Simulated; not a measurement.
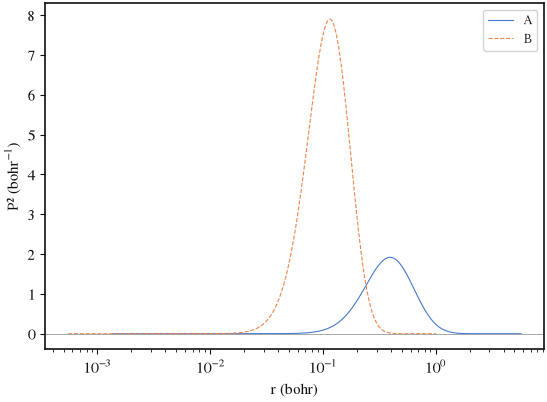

Two nuclei with the same 36 electrons, [Kr], were computed: Rb⁺; U⁵⁶⁺. Method: non-relativistic Kohn-Sham, r2SCAN, spin-polarised, spherical densities, point nucleus; computed with the in-house radial solver.

The plot shows P² of the 3d up orbital in both runs.

Which curve belongs to which run?

Answer. A is Rb⁺ (⟨r⟩ = 0.524 bohr, eigenvalue −113.7 eV); B is U⁵⁶⁺ (⟨r⟩ = 0.138 bohr, eigenvalue −6596 eV). The larger nuclear charge pulls the orbital in.

Time and hardware: of two timed runs behind this, the shorter took 0.22 s of wall time and the longer 0.24 s, on one thread (processor not recorded).
